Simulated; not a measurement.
# ZrSi4Ru: a trial structure relaxed, part 3 of 4

Aim: relax a trial structure of ZrSi4Ru and see where it ends.

DFT PBE, scalar-relativistic, plane waves, PAW.

## Step 4: Spin check on a coarse mesh

Contents of input.yaml:

```yaml
crystal:
  lattice:
    - [4.5656126788, 0.0, 0.0]
    - [-2.2828063394, 3.9539365637, 0.0]
    - [0.0, 0.0, 9.7942562109]
  atoms:
    - { symbol: Zr, position: [0.0, 0.0, 0.5], spin: 1.0 }
    - { symbol: Si, position: [0.3333333333, 0.6666666667, 0.5] }
    - { symbol: Si, position: [0.6666666667, 0.3333333333, 0.5] }
    - { symbol: Si, position: [0.0, 0.0, 0.2308609949] }
    - { symbol: Si, position: [0.0, 0.0, 0.7691390051] }
    - { symbol: Ru, position: [0.0, 0.0, 0.0], spin: 1.0 }
basis:
  ecutwfc: 420
kpoints:
  mp_grid: { grid: [6, 6, 2] }
hamiltonian:
  xc: pbe
scf:
  occupations: { method: gaussian, width: 0.1 }
  lower_state_search: "off"
output:
  forces: true
  stress: true
  eigenvalues: true
  populations: true
magnetization:
  spin_polarized: true
```

Launch:

```
dft run input.yaml --threads 1 --pin off --max-ram 2560MiB --backend cpu --events-out ev --progress --plain --runs-dir out
```

What it wrote (excerpt; [...] marks lines left out):

```text
[...]
SCF converged after 25 iterations
Magnetization: 1.8640 μB (22.9320 up, 21.0680 down)
Absolute magnetization: 2.2933 μB (∫|ρ↑−ρ↓|, with the PAW one-centre terms)
Spin contamination: 0.1565 ħ² per cell (⟨S²⟩ above its minimum at these occupations)
[...]
       -0.000000       0.860475       0.000000
        0.000000       0.000000      -0.639988
  P = ⅓ Tr σ = 0.3603 GPa (3.603 kbar)
--- Band table (eV; the first three rows and the last of 28) ---
[...]
--- Löwdin populations: 6 sites ---
  site symbol       q [e]    m [muB]
     0     Zr     12.1561     0.1418
     1     Si      3.8495     0.0190
     2     Si      3.8495     0.0190
     3     Si      3.9501    -0.1020
     4     Si      3.9501    -0.1020
     5     Ru     15.9583     1.8849
  spilling = 0.006510 (of n_electrons = 44.000000)
```

Run time: 20 s. Hardware: 1 thread of Arm Neoverse V2, shared host; peak memory 0.49 GiB.

By site:

```csv
atom,moment in the atom's sphere (μB),Löwdin electrons
Zr1,0.07,12.16
Si2,0.01,3.85
Si3,0.01,3.85
Si4,-0.03,3.95
Si5,-0.03,3.95
Ru6,1.33,15.96
```

The Löwdin counts miss 0.29 of the 44 electrons, which the atomic orbitals do not span, so they are no charges.

The same cell is solved with trial moments on Ru and Zr. The largest site moment that stays is 1.33 μB and the cell's total 1.86 μB. The workflow keeps spin only above 0.25 μB on a site, so spin is kept from here on.

## Step 5: Relaxation on the finer mesh

The end of the coarse run is made exact in the group found at a tolerance of 0.06 Å and reduced to its primitive cell.

Contents of input.yaml:

```yaml
crystal:
  lattice:
    - [4.5656126788, 0.0, 0.0]
    - [-2.2828063394, 3.9539365637, 0.0]
    - [0.0, 0.0, 9.7942562109]
  atoms:
    - { symbol: Zr, position: [0.0, 0.0, 0.5] }
    - { symbol: Si, position: [0.3333333333, 0.6666666667, 0.5] }
    - { symbol: Si, position: [0.6666666667, 0.3333333333, 0.5] }
    - { symbol: Si, position: [0.0, 0.0, 0.2308609949] }
    - { symbol: Si, position: [0.0, 0.0, 0.7691390051] }
    - { symbol: Ru, position: [0.0, 0.0, 0.0], spin: 1.47 }
basis:
  ecutwfc: 420
kpoints:
  mp_grid: { grid: [12, 12, 4] }
hamiltonian:
  xc: pbe
scf:
  occupations: { method: gaussian, width: 0.1 }
output:
  forces: true
  stress: true
  eigenvalues: true
  populations: true
  write_density: true
  write_potential: true
  elf: true
  volumetric_format: npy
magnetization:
  spin_polarized: true
relax:
  adjacent_minimum: "off"
  f_tol: 0.01
  max_steps: 80
  cell: { stress_tol: 0.05 }
```

Launch:

```
dft run input.yaml --threads 1 --pin off --max-ram 2560MiB --backend cpu --events-out ev --progress --plain --runs-dir out
```

What it wrote:

```text
Warning: RAYON_NUM_THREADS=1 ignored (pool sized by the plan → 1); use --threads N
Engine: dft, aarch64-unknown-linux-gnu
Pseudopotentials: kind: paw
Pseudopotential: Zr, paw, valence charge 12, recommended cutoff 420 eV (normal), Zr.paw
Pseudopotential: Si, paw, valence charge 4, recommended cutoff 420 eV (normal), Si.paw
Pseudopotential: Ru, paw, valence charge 16, recommended cutoff 420 eV (normal), Ru.paw
Functional definition: PBE
  parameter kappa = 0.804
  parameter beta = 0.06672455060314922
  exchange = pbe_x(kappa = kappa, mu = beta*pi^2/3)
  correlation = pbe_c(beta = beta)
Crystal: 6 atoms, lattice volume = 176.807 Å³
Basis set: ecut = 420 eV, 3459 PW (Γ), exchange–correlation on 64×64×144 points (8 copies of the dense FFT grid, shifted against one another)
Bands: 29, of which v1, the nominal top of the filled ones, is band 22 counted from 1 (21 counted from 0)
Symmetry: 24 space group operations
Space group: P6/mmm (ITA 191), of the structure as read, at distance tolerance 5.6e-5 Å
Magnetic group: BNS 191.233 (UNI 1463), of the structure as read, at distance tolerance 5.6e-5 Å
k-points: 57 of 576
Non-local potential: Zr, projectors of the file, l = 0: 3, l = 1: 2, l = 2: 2, l = 3: 2
Non-local potential: Si, projectors of the file, l = 0: 2, l = 1: 2, l = 2: 2
Non-local potential: Ru, projectors of the file, l = 0: 3, l = 1: 2, l = 2: 2, l = 3: 1
PAW form: soft (Blöchl's): semilocal exchange-correlation on the pseudo side does not see the compensation charge
PAW one-centre angular grid: Zr, 590 points (default); XC on 64 Gauss nodes
PAW one-centre angular grid: Si, 110 points (default); XC on 64 Gauss nodes
PAW one-centre angular grid: Ru, 590 points (default); XC on 64 Gauss nodes
Initial density: superposition of atomic densities (chi_scale 0.1, normalization cell, long waves kept (reshape's long-wave potential 0.32 eV rms))
Starting moments: Σ|m| = 1.47 μB on 1 of 6 sites
Initial wavefunctions: pseudopotential atomic-orbital guess
Functional: x = pbe(κ = 0.804, μ = 0.2195149727645171), c = pbe(β = 0.06672455060314922)
SCF iter   1: F=—  HF=-12605.783666 eV  |F-HF|=—  |Δ(HF+E_count)|=         —  Δρ=6.26e-2 (↑5.08e-2 ↓6.26e-2)  dr2=1.38e2  dr2_m=5.01e-1  M=2.029 μB ∫|m|=2.230 μB  β_m=0.30  ethr=3.10e-3  ⟨swp⟩=6.1  Hψ=15140  notcnv=0
Mixer restart at iter 1: flushing history
preconditioner: auto → Kerker (q_TF=auto, 2.164 Å⁻¹)  [metal: Δε(μ)=0.002 eV  Ē_g=5.222 eV  σ=0.100 eV  W_gap=0.01  n_scr=36 (ndim 8)  ℏωp=14.8 eV  f_vac=0.005  D(μ)=4.98/eV (n_scr^D=36)]
spin=Collinear: Kerker preconditioning applied to the charge; magnetization (m = ρ↑ − ρ↓) channel mixes plain (no charge-response kernel on spin).
SCF iter   2: F=—  HF=-12600.776692 eV  |F-HF|=—  |Δ(HF+E_count)|=    5.01e0  Δρ=3.64e-2 (↑2.40e-2 ↓3.64e-2)  dr2=4.71e1  dr2_m=4.36e-1  M=2.202 μB ∫|m|=2.268 μB  β_m=0.42  ethr=3.10e-3  ⟨swp⟩=3.5  Hψ=8330  notcnv=0  defer=132
SCF iter   3: F=—  HF=-12597.451370 eV  |F-HF|=—  |Δ(HF+E_count)|=    3.33e0  Δρ=1.12e-2 (↑1.12e-2 ↓9.68e-3)  dr2=1.31e0  dr2_m=9.56e-3  M=1.890 μB ∫|m|=2.216 μB  β_m=0.50  ethr=3.10e-3  ⟨swp⟩=4.0  Hψ=7055  notcnv=0  defer=89
SCF iter   4: F=—  HF=-12597.580748 eV  |F-HF|=—  |Δ(HF+E_count)|=   1.29e-1  Δρ=5.02e-3 (↑5.02e-3 ↓4.73e-3)  dr2=1.05e0  dr2_m=2.23e-3  M=1.833 μB ∫|m|=2.244 μB  β_m=0.60  ethr=2.98e-3  ⟨swp⟩=2.9  Hψ=5914  notcnv=0  defer=88
SCF iter   5: F=—  HF=-12597.576073 eV  |F-HF|=—  |Δ(HF+E_count)|=   4.67e-3  Δρ=3.54e-3 (↑2.33e-3 ↓3.54e-3)  dr2=7.44e-2  dr2_m=5.70e-3  M=1.649 μB ∫|m|=2.253 μB  β_m=0.80  ethr=2.38e-3  ⟨swp⟩=2.1  Hψ=4630  notcnv=0  defer=100
SCF iter   6: F=—  HF=-12597.578800 eV  |F-HF|=—  |Δ(HF+E_count)|=         —  Δρ=1.51e-3 (↑1.51e-3 ↓1.47e-3)  dr2=3.60e-2  dr2_m=1.14e-3  M=1.538 μB ∫|m|=2.208 μB  β_m=0.80  ethr=1.69e-4  ⟨swp⟩=2.4  Hψ=5689  notcnv=0  defer=102
SCF iter   7: F=—  HF=-12597.582606 eV  |F-HF|=—  |Δ(HF+E_count)|=   3.81e-3  Δρ=7.34e-4 (↑7.34e-4 ↓6.61e-4)  dr2=1.03e-2  dr2_m=1.33e-4  M=1.515 μB ∫|m|=2.193 μB  β_m=0.90  ethr=8.18e-5  ⟨swp⟩=1.1  Hψ=3835  notcnv=0  defer=100
SCF iter   8: F=—  HF=-12597.585285 eV  |F-HF|=—  |Δ(HF+E_count)|=   2.68e-3  Δρ=4.93e-4 (↑3.06e-4 ↓4.93e-4)  dr2=3.41e-3  dr2_m=7.12e-5  M=1.500 μB ∫|m|=2.166 μB  β_m=0.84  ethr=2.33e-5  ⟨swp⟩=2.2  Hψ=4355  notcnv=0  defer=102
SCF iter   9: F=—  HF=-12597.585395 eV  |F-HF|=—  |Δ(HF+E_count)|=   1.10e-4  Δρ=2.57e-4 (↑1.29e-4 ↓2.57e-4)  dr2=1.02e-3  dr2_m=2.79e-5  M=1.498 μB ∫|m|=2.161 μB  β_m=0.92  ethr=7.76e-6  ⟨swp⟩=1.0  Hψ=3314  notcnv=0  defer=102
SCF iter  10: F=—  HF=-12597.585434 eV  |F-HF|=—  |Δ(HF+E_count)|=   3.85e-5  Δρ=1.16e-4 (↑5.65e-5 ↓1.16e-4)  dr2=2.41e-4  dr2_m=5.96e-6  M=1.496 μB ∫|m|=2.156 μB  β_m=0.96  ethr=2.32e-6  ⟨swp⟩=1.0  Hψ=3306  notcnv=0  defer=102
SCF iter  11: F=—  HF=-12597.585431 eV  |F-HF|=—  |Δ(HF+E_count)|=   3.12e-6  Δρ=3.19e-5 (↑1.00e-5 ↓3.19e-5)  dr2=2.48e-6  dr2_m=5.80e-7  M=1.496 μB ∫|m|=2.155 μB  β_m=0.87  ethr=5.47e-7  ⟨swp⟩=1.2  Hψ=3325  notcnv=0  defer=102
SCF iter  12: F=—  HF=-12597.585426 eV  |F-HF|=—  |Δ(HF+E_count)|=   4.39e-6  Δρ=3.57e-6 (↑3.57e-6 ↓3.34e-6)  dr2=8.67e-8  dr2_m=9.99e-9  M=1.496 μB ∫|m|=2.155 μB  β_m=0.93  ethr=5.63e-9  ⟨swp⟩=2.1  Hψ=5524  notcnv=0  defer=102
SCF iter  13: F=—  HF=-12597.585426 eV  |F-HF|=—  |Δ(HF+E_count)|=   3.53e-8  Δρ=3.02e-6 (↑1.09e-6 ↓3.02e-6)  dr2=1.46e-7  dr2_m=4.61e-9  M=1.496 μB ∫|m|=2.155 μB  β_m=0.93  ethr=1.97e-10  ⟨swp⟩=2.0  Hψ=4906  notcnv=0  defer=102
SCF iter  14: F=—  HF=-12597.585426 eV  |F-HF|=—  |Δ(HF+E_count)|=   2.94e-9  Δρ=9.40e-7 (↑9.40e-7 ↓8.66e-7)  dr2=3.54e-10  dr2_m=1.26e-9  M=1.496 μB ∫|m|=2.155 μB  β_m=0.97  ethr=1.97e-10  ⟨swp⟩=1.6  Hψ=3446  notcnv=0  defer=102
iter 15 did not close the SCF: its close was put off until two iterations running show no level that it waits for move by more than its bar (scf_convergence_deferred on its scf_iter line)
SCF iter  15: F=-12597.585426 eV  HF=-12597.585426 eV  |F-HF|=7.33e-9  |Δ(HF+E_count)|=   5.40e-9  Δρ=1.02e-6 (↑7.73e-7 ↓1.02e-6)  dr2=8.80e-9  dr2_m=8.80e-10  M=1.496 μB ∫|m|=2.155 μB  β_m=0.98  ethr=1.00e-12  ⟨swp⟩=10.5  Hψ=22708  notcnv=0
iter 16 did not close the SCF: its close was put off until two iterations running show no level that it waits for move by more than its bar (scf_convergence_deferred on its scf_iter line)
SCF iter  16: F=-12597.585426 eV  HF=-12597.585426 eV  |F-HF|=3.65e-8  |Δ(HF+E_count)|=   5.66e-9  Δρ=1.99e-6 (↑4.32e-7 ↓1.99e-6)  dr2=3.92e-8  dr2_m=1.28e-9  M=1.495 μB ∫|m|=2.155 μB  β_m=0.99  ethr=1.00e-12  ⟨swp⟩=4.6  Hψ=18892  notcnv=0
SCF iter  17: F=-12597.585426 eV  HF=-12597.585426 eV  |F-HF|=3.47e-9  |Δ(HF+E_count)|=  1.36e-10  Δρ=6.96e-7 (↑3.15e-7 ↓6.96e-7)  dr2=3.90e-9  dr2_m=1.12e-10  M=1.495 μB ∫|m|=2.155 μB  ethr=1.00e-12  ⟨swp⟩=4.6  Hψ=17371  notcnv=0
SCF 1 converged in 17 iterations: F = -12597.585426 eV  dr2 = 3.90e-9
relax step   1: F+E_penalty+E_count = -12597.58542621 eV  Δ(F+E_penalty+E_count) = +0.000e0 eV  max|allowed force component| = 3.085e-1 eV/Å  Δτ_max = 0.0000 Å  P = +0.675 GPa  Ω = 176.807 Å³  (17 SCF iters, dr2 threshold 1.00e-7 eV, accepted)
[... 29 lines left out ...]
relax step   2: F+E_penalty+E_count = -12597.60061495 eV  Δ(F+E_penalty+E_count) = -1.519e-2 eV  max|allowed force component| = 3.991e-2 eV/Å  Δτ_max = 0.0222 Å  P = +0.260 GPa  Ω = 178.832 Å³  energy of the carried Pulay correction = -2.188e-4 eV  (18 SCF iters, dr2 threshold 6.00e-7 eV, accepted)
[... 20 lines left out ...]
relax step   3: F+E_penalty+E_count = -12597.60139452 eV  Δ(F+E_penalty+E_count) = -7.796e-4 eV  max|allowed force component| = 1.381e-2 eV/Å  Δτ_max = 0.0008 Å  P = -0.036 GPa  Ω = 180.132 Å³  energy of the carried Pulay correction = -3.581e-4 eV  (13 SCF iters, dr2 threshold 2.82e-7 eV, accepted)
[... 17 lines left out ...]
relax step   4: F+E_penalty+E_count = -12597.60145125 eV  Δ(F+E_penalty+E_count) = -5.672e-5 eV  max|allowed force component| = 1.819e-3 eV/Å  Δτ_max = 0.0014 Å  P = -0.000 GPa  Ω = 179.972 Å³  energy of the carried Pulay correction = -3.410e-4 eV  (11 SCF iters, dr2 threshold 1.19e-8 eV, accepted)
[... 18 lines left out ...]
relax step   5: F+E_penalty+E_count = -12597.60180050 eV  Δ(F+E_penalty+E_count) = -3.493e-4 eV  max|allowed force component| = 1.734e-3 eV/Å  Δτ_max = 0.0000 Å  P = +0.001 GPa  Ω = 179.972 Å³  stress off target by 2.69e-3 GPa  SCF on the basis re-selected at this cell (its energy is not comparable with the rows above)  (12 SCF iters)
basis re-selected at this cell: Δ(F+E_penalty+E_count) = -3.493e-4 eV, ΔP = +0.001 GPa vs the last step (what re-selecting the basis moved, of the pressure what is left beyond the Pulay correction that the steps carried, after the strain that the cell walked since its last selection, with what the two solves' SCF thresholds leave and, on support functions, any second-order correction that the steps lacked; it is no measure of the basis error at this ecutwfc). This SCF's stress stands 2.69e-3 GPa from its target on what of the cell is left free (relax.cell.stress_tol is 5.00e-2 GPa) and its largest allowed force component is 1.73e-3 eV/Å (relax.f_tol is 1.00e-2 eV/Å): within both
SCF converged after 12 iterations
Magnetization: 1.7283 μB (22.8641 up, 21.1359 down)
Absolute magnetization: 2.3637 μB (∫|ρ↑−ρ↓|, with the PAW one-centre terms)
Spin contamination: 0.2338 ħ² per cell (⟨S²⟩ above its minimum at these occupations)
Per-site moments (μB) at R_I (Å): [(0.0619347760276482, 1.07497838791807), (0.014307423683112745, 1.0982146452544548), (0.014307423683112722, 1.0982146452544548), (-0.05328842827743441, 0.9406933013548052), (-0.0532884282774343, 0.9406933013548052), (1.372836556471397, 0.9406933013548052)]
Free energy (F): -12597.601801 eV
Harris-Foulkes:  -12597.601801 eV  (|F-HF|=3.64e-12)
Internal energy: -12597.549480 eV  (E = F + TS)
E sigma→0 (E₀):  -12597.575640 eV
Entropy (-TS):   -0.052321 eV (-8.720 meV/atom)
Fermi energy:    4.552183 eV
--- Per-component energies (eV) ---
  E_band       = -537.239212
  E_kinetic    = 1001.050898
  E_local      = -4278.703662  (includes V_loc(G=0)·N_el)
  E_nonlocal   = 533.657519
  E_hartree    = 1563.112873
  E_xc         = -565.340635
  E_vxc        = -606.197642  (∫ρ·V_xc dr)
  E_paw        = -8465.939037  (= ΣΔE_a)
  E_vpaw       = -313.271998  (= ΣTr[D̂ρ^β])
  E_aug_tail   = -0.000133  (compensation charges beyond the density's cutoff)
  E_ewald      = -2385.387303
  E_smearing   = -0.052321  (= −TS)
  E_closure    = -0.000000  (closes the sum)
  Σ components = -12597.601801   (vs F -12597.601801, Δ=0.00e0)
--- Forces (eV/Å), atoms counted from 1 ---
  atom   1  Zr     0.00000000    -0.00000000     0.00000000
  atom   2  Si    -0.00000000     0.00000000     0.00000000
  atom   3  Si     0.00000000    -0.00000000     0.00000000
  atom   4  Si     0.00000000     0.00000000    -0.00173403
  atom   5  Si     0.00000000     0.00000000     0.00173403
  atom   6  Ru     0.00000000     0.00000000     0.00000000
  max |Σ_I F_I| component: 2.17e-19 eV/Å
--- Stress (GPa, compression-positive) ---
        0.002689       0.000000       0.000000
       -0.000000       0.002689       0.000000
        0.000000       0.000000      -0.001483
  P = ⅓ Tr σ = 0.0013 GPa (0.013 kbar)
--- Band table (eV; the first three rows and the last of 114) ---
  k-point 0 ↑: bands = ["-68.0326", "-43.1911", "-38.2317", "-38.2317", "-37.8549", "-21.4793", "-21.4793", "-21.3254", "-5.6525", "-2.6765", "-1.9428", "0.6153", "0.6153", "1.4591", "1.7569", "2.5879", "2.5879", "2.6944", "2.9878", "2.9878", "3.0123", "5.0085", "5.0085", "5.3543", "5.3543", "6.2888", "7.3396", "7.3396", "7.9372"]
[... 3 lines left out ...]
--- Relaxed structure (4 steps of the walk, 4 accepted, 1 SCFs on fresh bases) ---
  F+E_penalty+E_count = -12597.60180050 eV   max|allowed force component| = 1.734e-3 eV/Å   (the final SCF, on the basis selected at the relaxed cell)
  cell:  # Å, volume = 179.9717 Å³
    - [4.6113056077501735, 2.6110883054848303e-35, 0.0]
    - [-2.3056528038750868, 3.9935078009252902, 0.0]
    - [0.0, 0.0, 9.772953644959395]
  atoms:
    - { symbol: Zr, position: [3.871416450465402e-34, 5.141524199142027e-34, 0.5] }
    - { symbol: Si, position: [0.3333333333333333, 0.6666666666666667, 0.5] }
    - { symbol: Si, position: [0.6666666666666667, 0.3333333333333333, 0.5] }
    - { symbol: Si, position: [5.487846504254366e-35, -3.788491515157287e-35, 0.23334487118141417] }
    - { symbol: Si, position: [2.943624468579842e-35, -1.0283048398284057e-34, 0.7666551288185858] }
    - { symbol: Ru, position: [-6.406426049986568e-34, -1.3530326839847441e-34, 3.689925160009934e-21] }
--- Löwdin populations: 6 sites ---
  site symbol       q [e]    m [muB]
     0     Zr     12.1149     0.1191
     1     Si      3.8618     0.0203
     2     Si      3.8618     0.0203
     3     Si      3.9763    -0.1701
     4     Si      3.9763    -0.1701
     5     Ru     15.9237     1.9120
  spilling = 0.006483 (of n_electrons = 44.000000)
```

Run time: 5.2 min. Hardware: 1 thread of Arm Neoverse V2, shared host; peak memory 0.77 GiB.

Relaxation path:

| step | E - E(step 1) (eV/cell) | largest force component (eV/Å) | pressure (GPa) | volume (Å³) |
| --- | --- | --- | --- | --- |
| 1 | 0.0000 | 0.3085 | 0.68 | 176.81 |
| 2 | -0.0152 | 0.0399 | 0.26 | 178.83 |
| 3 | -0.0160 | 0.0138 | -0.04 | 180.13 |
| 4 | -0.0160 | 0.0018 | 0.00 | 179.97 |
| 5 | -0.0164 | 0.0017 | 0.00 | 179.97 |

Step 1 is the start. Step 5 repeats the geometry before it on a plane-wave basis chosen anew for that cell, so its energy need not be comparable with the rows above.

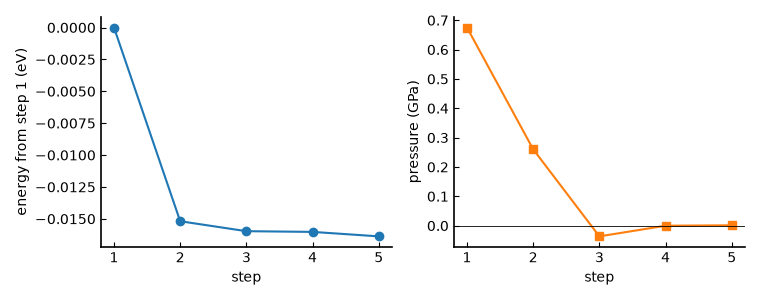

Energy and pressure along the relaxation.

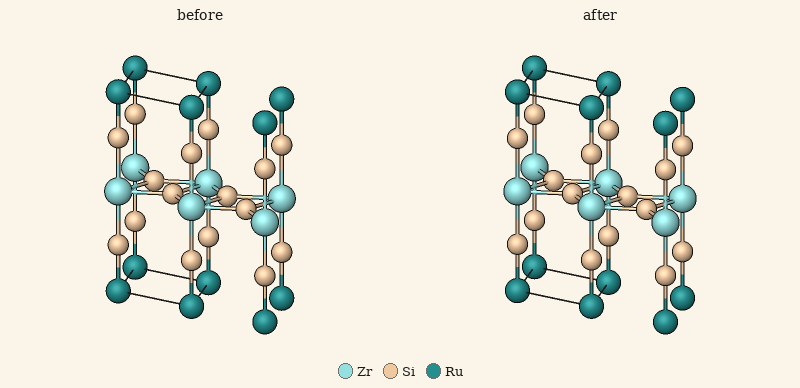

Before and after, at one scale. The change is too small to see at this scale.

|  | before | after | change |
| --- | --- | --- | --- |
| a (Å) | 4.566 | 4.611 | +1.0 % |
| b (Å) | 4.566 | 4.611 | +1.0 % |
| c (Å) | 9.794 | 9.773 | -0.2 % |
| volume (Å³/atom) | 29.47 | 30.00 | +1.8 % |
| shortest distance (Å) | 2.261 | 2.280 | +0.9 % |
| space group (0.01 Å) | P6/mmm | P6/mmm | same |

The run keeps the 24 symmetry operations of the start, so it could not have lowered the symmetry.

By site:

```csv
atom,moment in the atom's sphere (μB),Löwdin electrons
Zr1,0.06,12.11
Si2,0.01,3.86
Si3,0.01,3.86
Si4,-0.05,3.98
Si5,-0.05,3.98
Ru6,1.37,15.92
```

The Löwdin counts miss 0.28 of the 44 electrons, which the atomic orbitals do not span, so they are no charges.

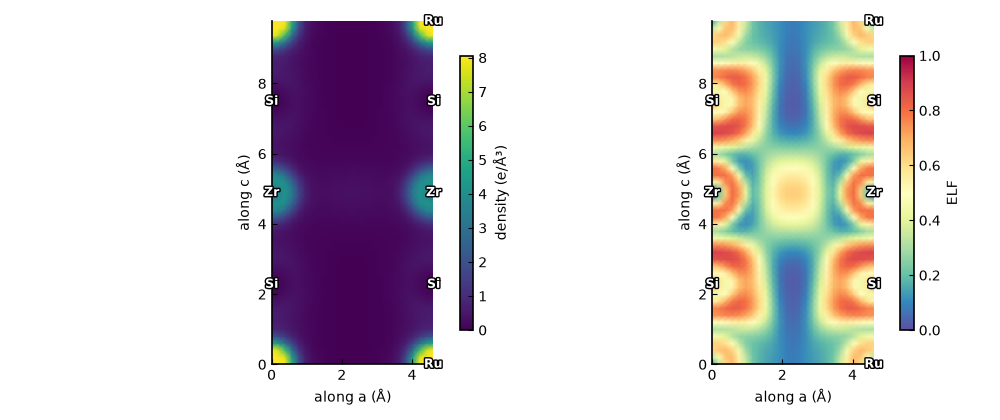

Density (left) and ELF (right) in a lattice plane of the grid's cell (edges 4.61 and 9.77 Å, at 0.000 of the third edge), which holds Zr and Si and Ru. Only atoms in the plane are labelled; the density scale stops at 8.06 e/Å³. Both are smooth fields of the valence electrons: close to the nuclei they are not physical.

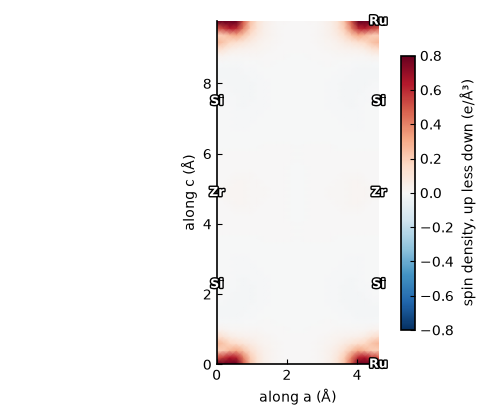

Spin density in a lattice plane of the grid's cell (edges 4.61 and 9.77 Å, at 0.000 of the third edge), which holds Zr and Si and Ru.

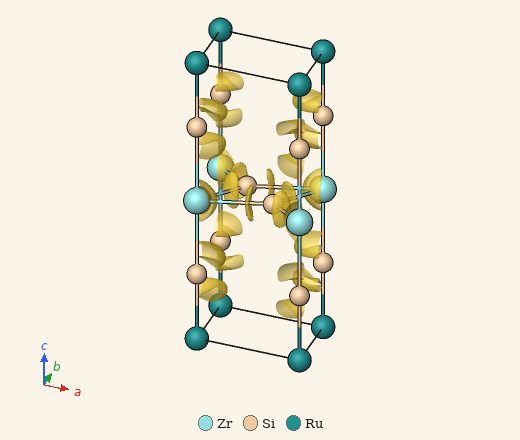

Surface of ELF = 0.77, drawn in one cell.

Outside the cores ELF peaks at 0.89 on the Si–Zr line, 0.9 Å from Si; 0.83 beside Si, off the lines to its neighbours, 1.0 Å from Si.

[end of part 3 of 4]
